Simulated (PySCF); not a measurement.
## Run report: CF2, geometry relaxation

- system: CF2
- method: HF/def2-mTZVP, RHF, dispersion D4 (PySCF 2.14.0)

The atoms were displaced at random from an optimised geometry.

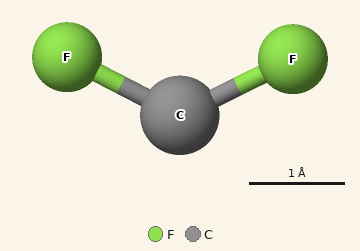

Figure 1. The input geometry (ball-and-stick view, seen on its broad side). Bond lengths as drawn: C–F 1.34 Å.

**Input file (calc.py)**
```python
from pyscf import gto
from pyscf.geomopt.geometric_solver import kernel as optimise

mol = gto.M(
    atom='geometry.xyz',
    spin=0,
    verbose=3,
    basis='def2-mtzvp',
    charge=0,
    max_memory=1860,
)

hf = mol.RHF()
hf.disp = 'd4'
converged, mol_eq = optimise(hf, maxsteps=100, convergence_set='GAU_TIGHT')
print('converged:', converged)
print(mol_eq.tostring())

hf.reset(mol_eq)
mol = mol_eq
hf.kernel()
etot = hf.e_tot
print('E = %.10f Eh' % etot)
```

**File geometry.xyz**
```
3
CF2
F      0.493325     1.115188     0.378540
C      0.322204    -0.195862     0.164777
F     -0.713464    -0.766212    -0.456856
```

Hardware: 1 thread of Intel Xeon @ 2.70GHz, 189 GiB of memory available, shared host.

Launch command:
```bash
OMP_NUM_THREADS=1 python calc.py
```

**Log**
```
#|     Arguments passed to driver run_optimizer():      |#
convergence_set           GAU_TIGHT
customengine              <pyscf.geomopt.geometric_solver.PySCFEngine object>
maxiter                   100
----------------------------------------------------------
Custom engine selected.
Bonds will be generated from interatomic distances less than 1.20 times sum of covalent radii
9 internal coordinates being used (instead of 9 Cartesians)
Internal coordinate system (atoms numbered from 1):
Distance 1-2
Distance 2-3
Angle 1-2-3
Translation-X 1-3
Translation-Y 1-3
Translation-Z 1-3
Rotation-A 1-3
Rotation-B 1-3
Rotation-C 1-3
<class 'geometric.internal.Distance'> : 2
<class 'geometric.internal.Angle'> : 1
<class 'geometric.internal.TranslationX'> : 1
<class 'geometric.internal.TranslationY'> : 1
<class 'geometric.internal.TranslationZ'> : 1
<class 'geometric.internal.RotationA'> : 1
<class 'geometric.internal.RotationB'> : 1
<class 'geometric.internal.RotationC'> : 1
> ===== Optimization Info: ====
> Job type: Energy minimization
> Maximum number of optimization cycles: 100
> Initial / maximum trust radius (Angstrom): 0.100 / 0.300
> Convergence Criteria:
> Will converge when all 5 criteria are reached:
>  |Delta-E| < 1.00e-06
>  RMS-Grad  < 1.00e-05
>  Max-Grad  < 1.50e-05
>  RMS-Disp  < 4.00e-05
>  Max-Disp  < 6.00e-05
> === End Optimization Info ===

Geometry optimization cycle 1
Cartesian coordinates (Angstrom)
 Atom        New coordinates             dX        dY        dZ
   F   0.493325   1.115188   0.378540    0.000000  0.000000  0.000000
   C   0.322204  -0.195862   0.164777    0.000000  0.000000  0.000000
   F  -0.713464  -0.766212  -0.456856    0.000000  0.000000  0.000000

WARN: Mole.unit (angstrom) is changed to Bohr

converged SCF energy = -236.718871032241
--------------- RHF_Scanner gradients ---------------
         x                y                z
0 F     0.0648649072     0.0488625690     0.0401327956
1 C    -0.0444819333     0.0364014065    -0.0211413005
2 F    -0.0203829739    -0.0852639755    -0.0189914952
----------------------------------------------
cycle 1: E = -236.718871032  dE = -236.719  norm(grad) = 0.14143
Step    0 : Gradient = 8.165e-02/9.059e-02 (rms/max) Energy = -236.7188710322
Hessian Eigenvalues: 5.00000e-02 5.00000e-02 5.00000e-02 ... 2.50000e-01 5.73533e-01 5.81588e-01

Geometry optimization cycle 2
Cartesian coordinates (Angstrom)
 Atom        New coordinates             dX        dY        dZ
   F   0.416082   1.058996   0.330931   -0.077243 -0.056192 -0.047609
   C   0.375801  -0.241189   0.190116    0.053597 -0.045327  0.025339
   F  -0.689818  -0.664693  -0.434586    0.023646  0.101519  0.022270
converged SCF energy = -236.753384083807
--------------- RHF_Scanner gradients ---------------
         x                y                z
0 F     0.0312104330     0.0376832850     0.0206037704
1 C    -0.0103098279     0.0072791516    -0.0050057051
2 F    -0.0209006051    -0.0449624366    -0.0155980654
----------------------------------------------
cycle 2: E = -236.753384084  dE = -0.0345131  norm(grad) = 0.0755296
Step    1 : Displace = 9.716e-02/1.067e-01 (rms/max) Trust = 1.000e-01 (=) Grad = 4.361e-02/5.309e-02 (rms/max) E (change) = -236.7533840838 (-3.451e-02) Quality = 0.961
Hessian Eigenvalues: 5.00000e-02 5.00000e-02 5.00000e-02 ... 3.67600e-01 5.00128e-01 5.77861e-01

Geometry optimization cycle 3
Cartesian coordinates (Angstrom)
 Atom        New coordinates             dX        dY        dZ
   F   0.328213   0.974106   0.274858   -0.087869 -0.084890 -0.056072
   C   0.419922  -0.277594   0.211059    0.044122 -0.036406  0.020943
   F  -0.646070  -0.543397  -0.399457    0.043748  0.121296  0.035130
converged SCF energy = -236.758040749596
--------------- RHF_Scanner gradients ---------------
         x                y                z
0 F    -0.0241433330    -0.0403403555    -0.0169596162
1 C    -0.0021201171     0.0019716742    -0.0009860439
2 F     0.0262634501     0.0383686813     0.0179456602
----------------------------------------------
cycle 3: E = -236.75804075  dE = -0.00465667  norm(grad) = 0.0706484
Step    2 : Displace = 1.150e-01/1.344e-01 (rms/max) Trust = 1.414e-01 (+) Grad = 4.079e-02/4.998e-02 (rms/max) E (change) = -236.7580407496 (-4.657e-03) Quality = 0.338
Hessian Eigenvalues: 5.00000e-02 5.00000e-02 5.00000e-02 ... 4.78748e-01 5.77471e-01 7.30081e-01

Geometry optimization cycle 4
Cartesian coordinates (Angstrom)
 Atom        New coordinates             dX        dY        dZ
   F   0.369079   1.016096   0.301165    0.040866  0.041990  0.026307
   C   0.401646  -0.262351   0.202399   -0.018276  0.015243 -0.008660
   F  -0.668660  -0.600631  -0.417104   -0.022590 -0.057234 -0.017647
converged SCF energy = -236.762307010143
--------------- RHF_Scanner gradients ---------------
         x                y                z
0 F     0.0050869075     0.0078399799     0.0035131298
1 C    -0.0004209638    -0.0000506574    -0.0002361382
2 F    -0.0046659436    -0.0077893225    -0.0032769915
----------------------------------------------
cycle 4: E = -236.76230701  dE = -0.00426626  norm(grad) = 0.0138961
Step    3 : Displace = 5.436e-02/6.423e-02 (rms/max) Trust = 1.414e-01 (=) Grad = 8.023e-03/9.984e-03 (rms/max) E (change) = -236.7623070101 (-4.266e-03) Quality = 0.726
Hessian Eigenvalues: 5.00000e-02 5.00000e-02 5.00000e-02 ... 4.81332e-01 5.77628e-01 8.70246e-01

Geometry optimization cycle 5
Cartesian coordinates (Angstrom)
 Atom        New coordinates             dX        dY        dZ
   F   0.362250   1.009218   0.296782   -0.006829 -0.006878 -0.004383
   C   0.404908  -0.264942   0.203957    0.003262 -0.002592  0.001558
   F  -0.665093  -0.591162  -0.414278    0.003566  0.009469  0.002826
converged SCF energy = -236.762531261323
--------------- RHF_Scanner gradients ---------------
         x                y                z
0 F     0.0007566394     0.0011890381     0.0005246417
1 C    -0.0000875671    -0.0000366749    -0.0000515059
2 F    -0.0006690723    -0.0011523632    -0.0004731358
----------------------------------------------
cycle 5: E = -236.762531261  dE = -0.000224251  norm(grad) = 0.00206705
Step    4 : Displace = 9.006e-03/1.063e-02 (rms/max) Trust = 1.414e-01 (=) Grad = 1.193e-03/1.504e-03 (rms/max) E (change) = -236.7625312613 (-2.243e-04) Quality = 1.158
Hessian Eigenvalues: 5.00000e-02 5.00000e-02 5.00000e-02 ... 4.78773e-01 5.77305e-01 7.44702e-01

Geometry optimization cycle 6
Cartesian coordinates (Angstrom)
 Atom        New coordinates             dX        dY        dZ
   F   0.361045   1.008001   0.296008   -0.001205 -0.001217 -0.000774
   C   0.405499  -0.265387   0.204241    0.000591 -0.000445  0.000284
   F  -0.664479  -0.589499  -0.413788    0.000615  0.001662  0.000490
converged SCF energy = -236.762536164716
--------------- RHF_Scanner gradients ---------------
         x                y                z
0 F    -0.0000275461    -0.0000340322    -0.0000182553
1 C    -0.0000056236    -0.0000102003    -0.0000040237
2 F     0.0000331697     0.0000442325     0.0000222790
----------------------------------------------
cycle 6: E = -236.762536165  dE = -4.90339e-06  norm(grad) = 7.71699e-05
Step    5 : Displace = 1.586e-03/1.878e-03 (rms/max) Trust = 2.000e-01 (+) Grad = 4.455e-05/5.961e-05 (rms/max) E (change) = -236.7625361647 (-4.903e-06) Quality = 0.966
Hessian Eigenvalues: 5.00000e-02 5.00000e-02 5.00000e-02 ... 4.79433e-01 5.76921e-01 7.71005e-01

Geometry optimization cycle 7
Cartesian coordinates (Angstrom)
 Atom        New coordinates             dX        dY        dZ
   F   0.361086   1.008040   0.296035    0.000042  0.000039  0.000026
   C   0.405482  -0.265367   0.204234   -0.000017  0.000020 -0.000007
   F  -0.664503  -0.589559  -0.413807   -0.000025 -0.000059 -0.000019
converged SCF energy = -236.762536171196
--------------- RHF_Scanner gradients ---------------
         x                y                z
0 F     0.0000007813     0.0000040156     0.0000007962
1 C    -0.0000033063    -0.0000037242    -0.0000021583
2 F     0.0000025250    -0.0000002914     0.0000013621
----------------------------------------------
cycle 7: E = -236.762536171  dE = -6.47933e-09  norm(grad) = 7.42594e-06
Step    6 : Displace = 5.539e-05/6.685e-05 (rms/max) Trust = 2.828e-01 (+) Grad = 4.287e-06/5.428e-06 (rms/max) E (change) = -236.7625361712 (-6.479e-09) Quality = 0.993
Hessian Eigenvalues: 5.00000e-02 5.00000e-02 5.00000e-02 ... 4.81025e-01 5.68117e-01 7.95844e-01

Geometry optimization cycle 8
Cartesian coordinates (Angstrom)
 Atom        New coordinates             dX        dY        dZ
   F   0.361084   1.008038   0.296033   -0.000002 -0.000002 -0.000001
   C   0.405484  -0.265366   0.204235    0.000002  0.000001  0.000001
   F  -0.664504  -0.589558  -0.413807   -0.000000  0.000001 -0.000000
converged SCF energy = -236.762536171238
--------------- RHF_Scanner gradients ---------------
         x                y                z
0 F    -0.0000004613     0.0000001532    -0.0000002397
1 C    -0.0000002959    -0.0000009042    -0.0000002453
2 F     0.0000007572     0.0000007510     0.0000004850
----------------------------------------------
cycle 8: E = -236.762536171  dE = -4.27747e-11  norm(grad) = 1.62222e-06
```

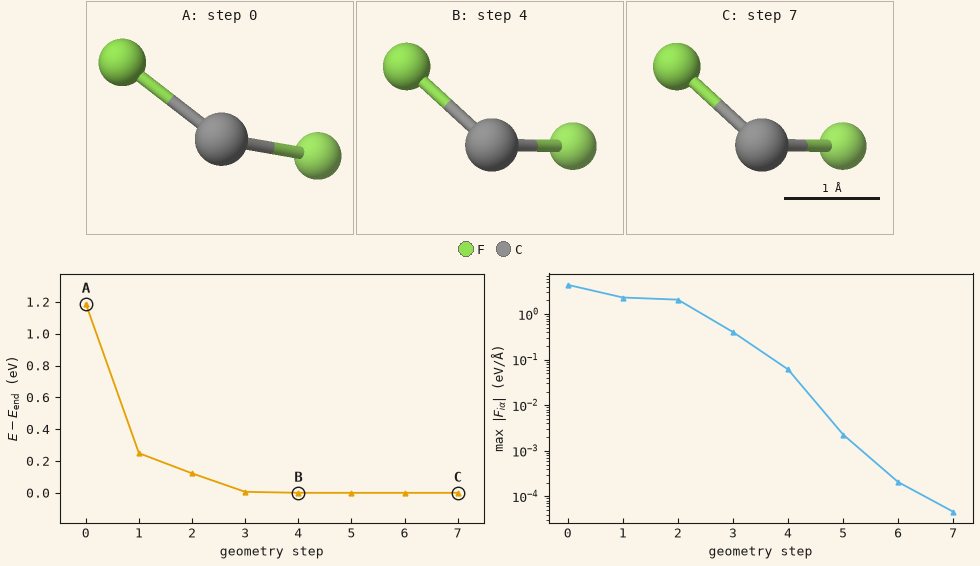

Figure 2. Frames of the relaxation (ball-and-stick view, seen at a tilt) above the curves, on which the letters mark them (steps are counted from 0).

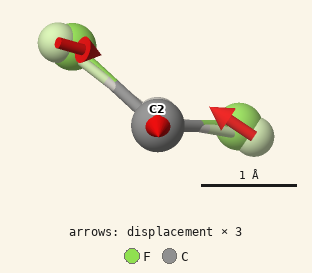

Figure 3. Start (faint) and end (solid) with the displacements as red arrows, magnified 3 times (ball-and-stick view, seen at a tilt). The two geometries are laid on each other by the best rigid fit. The largest moves after the best rigid fit, 0.19 Å, are those of F1 and F3. Largest moves by element: F 0.19 Å, C 0.12 Å. Distances before and after: C2–F3 1.336 → 1.277 Å. Among the angles that change: F1–C2–F3 126.2° → 105.0°. Over 7 geometry steps the energy falls by 1.188 eV. Largest force component: 4.4 eV/Å at the start, under 0.0001 eV/Å at the end. (Atoms are counted from 1 in the order of the input.)

```
Step    7 : Displace = 2.202e-06/2.574e-06 (rms/max) Trust = 3.000e-01 (+) Grad = 9.366e-07/1.172e-06 (rms/max) E (change) = -236.7625361712 (-4.277e-11) Quality = 1.772
Hessian Eigenvalues: 5.00000e-02 5.00000e-02 5.00000e-02 ... 4.81025e-01 5.68117e-01 7.95844e-01
Converged! =D

converged: True
F           0.36108445        1.00803794        0.29603343
C           0.40548428       -0.26536574        0.20423492
F          -0.66450373       -0.58955821       -0.41380735
converged SCF energy = -236.762536171239
E = -236.7625361712 Eh
```

**Trajectory as extended XYZ (Å, eV, eV/Å), 8 frames, from step=0 to step=7**
```
3
Properties=species:S:1:pos:R:3:forces:R:3 step=0 energy=-6441.44863
F     0.4933    1.1152    0.3785   -3.3355  -2.5126  -2.0637
C     0.3222   -0.1959    0.1648    2.2874  -1.8718   1.0871
F    -0.7135   -0.7662   -0.4569    1.0481   4.3845   0.9766
3
Properties=species:S:1:pos:R:3:forces:R:3 step=1 energy=-6442.38778
F     0.4161    1.0590    0.3309   -1.6049  -1.9378  -1.0595
C     0.3758   -0.2412    0.1901    0.5302  -0.3743   0.2574
F    -0.6898   -0.6647   -0.4346    1.0748   2.3121   0.8021
3
Properties=species:S:1:pos:R:3:forces:R:3 step=2 energy=-6442.51449
F     0.3282    0.9741    0.2749    1.2415   2.0744   0.8721
C     0.4199   -0.2776    0.2111    0.1090  -0.1014   0.0507
F    -0.6461   -0.5434   -0.3995   -1.3505  -1.9730  -0.9228
3
Properties=species:S:1:pos:R:3:forces:R:3 step=3 energy=-6442.63058
F     0.3691    1.0161    0.3012   -0.2616  -0.4031  -0.1807
C     0.4016   -0.2624    0.2024    0.0216   0.0026   0.0121
F    -0.6687   -0.6006   -0.4171    0.2399   0.4005   0.1685
3
Properties=species:S:1:pos:R:3:forces:R:3 step=4 energy=-6442.63669
F     0.3623    1.0092    0.2968   -0.0389  -0.0611  -0.0270
C     0.4049   -0.2649    0.2040    0.0045   0.0019   0.0026
F    -0.6651   -0.5912   -0.4143    0.0344   0.0593   0.0243
3
Properties=species:S:1:pos:R:3:forces:R:3 step=5 energy=-6442.63682
F     0.3610    1.0080    0.2960    0.0014   0.0018   0.0009
C     0.4055   -0.2654    0.2042    0.0003   0.0005   0.0002
F    -0.6645   -0.5895   -0.4138   -0.0017  -0.0023  -0.0011
3
Properties=species:S:1:pos:R:3:forces:R:3 step=6 energy=-6442.63682
F     0.3611    1.0080    0.2960    0.0000  -0.0002   0.0000
C     0.4055   -0.2654    0.2042    0.0002   0.0002   0.0001
F    -0.6645   -0.5896   -0.4138   -0.0001   0.0000  -0.0001
3
Properties=species:S:1:pos:R:3:forces:R:3 step=7 energy=-6442.63682
F     0.3611    1.0080    0.2960    0.0000   0.0000   0.0000
C     0.4055   -0.2654    0.2042    0.0000   0.0000   0.0000
F    -0.6645   -0.5896   -0.4138    0.0000   0.0000   0.0000
```

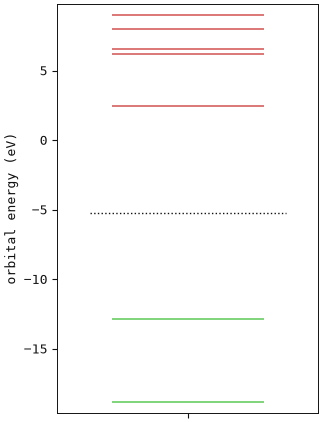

Figure 4. Orbital energies near the frontier; the dotted line parts filled from empty levels, and levels within 0.02 eV of each other stand side by side. Highest filled −12.86 eV, lowest empty 2.43 eV, 15.29 eV apart.

**Key numbers**

- outcome: converged
- total energy: −236.762536 hartree
- dispersion energy: −0.003545 hartree
- basis functions: 57
- HOMO: −12.86 eV
- LUMO: 2.43 eV
- dipole moment: 0.43 D
- wall time: 14 s
- peak memory: 0.14 GiB
